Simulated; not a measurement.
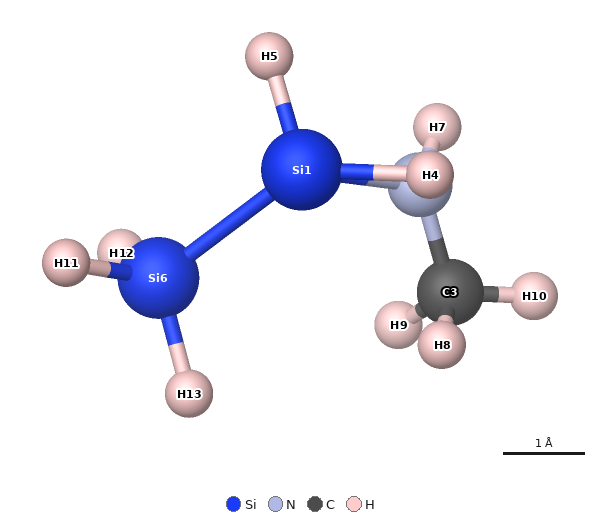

Figure 1. The structure as given in the input (ball-and-stick view, seen at a tilt; atoms are numbered from 1 in the order of the input). Bond lengths as drawn: C–H 1.09 to 1.10 Å, C–N 1.44 Å, H–N 1.01 Å, H–Si 1.49 to 1.61 Å, N–Si 1.89 Å and Si–Si 2.35 Å.

## What a change does: single-point calculation on CH$_{9}$NSi$_{2}$

System: CH$_{9}$NSi$_{2}$.
Method of run 1: RKS PBE-QIDH (frozen core)/def2-TZVPP.

The geometry comes from this level: PBE0-D4/def2-TZVP. Text and figures count atoms from 1; the logs count them from 0 in places.

## The input, run 1
```yaml
crystal:
  periodic: [false, false, false]
  atoms:
    - {symbol: Si, position_ang: [0.039285, -0.160744, 1.366255]}
    - {symbol: N, position_ang: [-0.464366, 1.295837, 0.277441]}
    - {symbol: C, position_ang: [0.236830, 1.465761, -0.973209]}
    - {symbol: H, position_ang: [0.449252, 1.392627, 1.323825]}
    - {symbol: H, position_ang: [-1.199200, -0.326858, 2.193256]}
    - {symbol: Si, position_ang: [0.209233, -2.117227, 0.068803]}
    - {symbol: H, position_ang: [-1.414715, 1.644585, 0.284640]}
    - {symbol: H, position_ang: [1.295197, 1.227594, -0.811267]}
    - {symbol: H, position_ang: [-0.130954, 0.787340, -1.752578]}
    - {symbol: H, position_ang: [0.171538, 2.493851, -1.336981]}
    - {symbol: H, position_ang: [0.584931, -3.249860, 0.960458]}
    - {symbol: H, position_ang: [-1.053674, -2.479336, -0.640065]}
    - {symbol: H, position_ang: [1.276743, -1.973670, -0.960679]}
basis:
  gaussian: {orbitals: def2-TZVPP}
hamiltonian: {xc: {name: PBE-QIDH}}
```

Launched with:
```bash
dft run in.yaml --threads 4 --pin off --events-out ev --progress --plain --max-ram 9574MiB
```

Hardware: 4 threads of Intel Xeon @ 2.50GHz, 180 GiB of memory available, shared host.

## Output (run 1)
```
Functional definition: PBE-QIDH
  parameter a = 3^(-1/3)
  parameter c = 1/3
  exchange = (1 - a)*pbe_x + a*exact_x
  correlation = (1 - c)*pbe_c + c*(mp2_os + mp2_ss)
1549 factors; integrals over basis functions are off by at most 1.1e-3 eV
mean field evaluation 1: about -18401.9448 eV, gradient 4.0e1 eV
mean field evaluation 2: about -18402.1334 eV, gradient 4.0e1 eV
mean field evaluation 4: about -18405.8573 eV, gradient 5.1e0 eV
mean field evaluation 8: about -18405.9383 eV, gradient 3.3e-1 eV
mean field evaluation 16: about -18405.9392 eV, gradient 3.9e-4 eV
mean field -18405.93919601 eV, -676.4057894599 hartree, gradient 7.3e-6 eV, S^2 0.000000; 0 other end points of the search recorded, 0 dependent functions left out
12 core orbitals not correlated: weight in the atoms' cores, before any rotation towards them, 1.000 or more for the frozen orbitals, at most 0.000 for the correlated occupied ones
reference -18405.93921084 eV, -676.4057900046 hartree; 13, 13 occupied and 247, 247 virtual orbitals, 1549 factors
second order -20.91902079 eV of doubles, -0.00000000 eV of singles
Total energy: -18412.91221777 eV, -676.6620432827 hartree
```

For run 2 the input was changed thus:
```diff
-    - {symbol: Si, position_ang: [0.039285, -0.160744, 1.366255]}
-    - {symbol: N, position_ang: [-0.464366, 1.295837, 0.277441]}
-    - {symbol: C, position_ang: [0.236830, 1.465761, -0.973209]}
-    - {symbol: H, position_ang: [0.449252, 1.392627, 1.323825]}
-    - {symbol: H, position_ang: [-1.199200, -0.326858, 2.193256]}
-    - {symbol: Si, position_ang: [0.209233, -2.117227, 0.068803]}
-    - {symbol: H, position_ang: [-1.414715, 1.644585, 0.284640]}
-    - {symbol: H, position_ang: [1.295197, 1.227594, -0.811267]}
-    - {symbol: H, position_ang: [-0.130954, 0.787340, -1.752578]}
-    - {symbol: H, position_ang: [0.171538, 2.493851, -1.336981]}
-    - {symbol: H, position_ang: [0.584931, -3.249860, 0.960458]}
-    - {symbol: H, position_ang: [-1.053674, -2.479336, -0.640065]}
-    - {symbol: H, position_ang: [1.276743, -1.973670, -0.960679]}
+    - {symbol: Si, position_ang: [-0.128582, -0.004666, 1.148849]}
+    - {symbol: N, position_ang: [-0.620727, 1.241871, 0.067965]}
+    - {symbol: C, position_ang: [0.192657, 1.668544, -1.050733]}
+    - {symbol: H, position_ang: [1.171627, 0.390254, 1.763379]}
+    - {symbol: H, position_ang: [-1.172497, -0.105507, 2.205350]}
+    - {symbol: Si, position_ang: [0.168835, -2.124385, 0.167862]}
+    - {symbol: H, position_ang: [-1.610083, 1.354410, -0.086824]}
+    - {symbol: H, position_ang: [1.246621, 1.658395, -0.759916]}
+    - {symbol: H, position_ang: [0.092159, 1.034431, -1.941747]}
+    - {symbol: H, position_ang: [-0.049438, 2.695741, -1.337036]}
+    - {symbol: H, position_ang: [0.640585, -3.121960, 1.169706]}
+    - {symbol: H, position_ang: [-1.108051, -2.621980, -0.418282]}
+    - {symbol: H, position_ang: [1.176994, -2.065247, -0.928673]}
```

What does this change do to the results?

With the same method and basis, run 2 lies 68.7 kcal/mol lower.

## Output (run 2)
```
Functional definition: PBE-QIDH
  parameter a = 3^(-1/3)
  parameter c = 1/3
  exchange = (1 - a)*pbe_x + a*exact_x
  correlation = (1 - c)*pbe_c + c*(mp2_os + mp2_ss)
1545 factors; integrals over basis functions are off by at most 1.2e-3 eV
mean field evaluation 1: about -18405.4736 eV, gradient 4.0e1 eV
mean field evaluation 2: about -18405.6428 eV, gradient 4.0e1 eV
mean field evaluation 4: about -18409.2158 eV, gradient 3.8e0 eV
mean field evaluation 8: about -18409.2562 eV, gradient 2.3e-1 eV
mean field evaluation 16: about -18409.2563 eV, gradient 2.2e-4 eV
mean field -18409.25632561 eV, -676.5276917240 hartree, gradient 3.3e-6 eV, S^2 0.000000; 0 other end points of the search recorded, 0 dependent functions left out
12 core orbitals not correlated: weight in the atoms' cores, before any rotation towards them, 1.000 or more for the frozen orbitals, at most 0.000 for the correlated occupied ones
reference -18409.25634095 eV, -676.5276922879 hartree; 13, 13 occupied and 247, 247 virtual orbitals, 1545 factors
second order -19.89848064 eV of doubles, -0.00000000 eV of singles
Total energy: -18415.88916783 eV, -676.7714441798 hartree
```

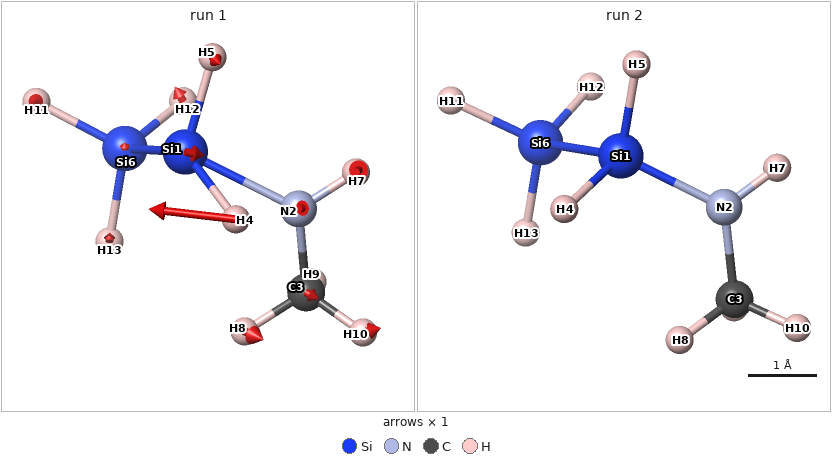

Figure 2. The two input geometries at one scale (ball-and-stick view, seen at a tilt). The red arrows on the first give the shifts of the atoms after the best rigid fit, at true length. The largest move after the best rigid fit is that of H4, 1.32 Å. Largest moves by element: H 1.32 Å, Si 0.31 Å, N 0.26 Å, C 0.22 Å. Among the contacts that change: Si1–N2 1.887 → 1.722 Å, Si1–H4 1.607 → 1.491 Å, Si1–H5 1.498 → 1.489 Å, N2–H7 1.012 → 1.008 Å.

## The two runs side by side

| quantity | run 1 | run 2 |
| --- | --- | --- |
| outcome | converged | converged |
| total energy (hartree) | −676.662043 | −676.771444 |
| basis functions | 272 | 272 |
| wall time (shared host) | 13 s | 11 s |
